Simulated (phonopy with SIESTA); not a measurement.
# How the atoms of GeBr₂ vibrate

A single layer of GeBr₂ with a hexagonal cell, 3.3 Å from its lowest to its highest nuclei. Drawn are two of the zone-centre modes. The arrows give direction and relative size of each atom's displacement. Modes computed with LDA in SIESTA and phonopy from the forces in 1 × 1 × 1 supercells with displaced atoms (9 × 9 × 1 k-points for the unit cell).

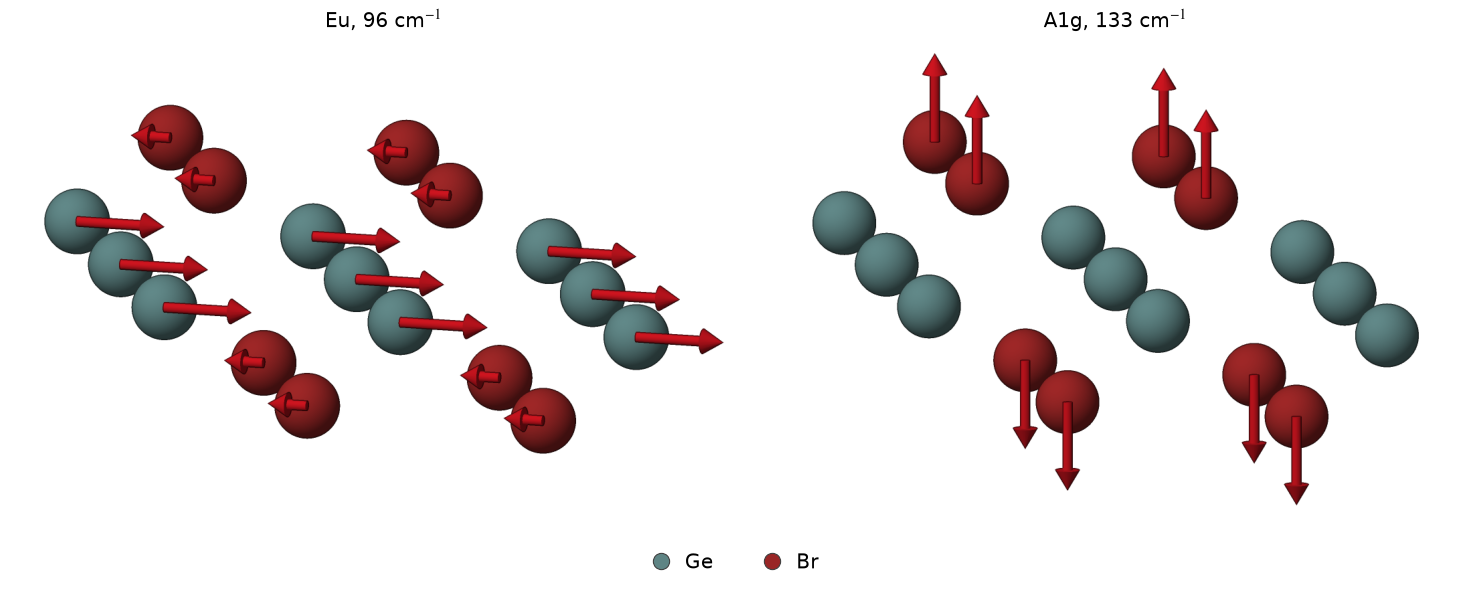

The Eu mode at 96 cm⁻¹ is twofold, so the motion can also point elsewhere; in it Ge has 69 % of the kinetic energy. The A1g mode at 133 cm⁻¹: only Br atoms move.

Run time: 31 s on 2 threads of Arm Neoverse V1, shared host (SIESTA, forces on displaced supercells, LDA, GeBr2, 3 atoms, k-mesh 9×9×1, basis DZP, supercell 1×1×1).
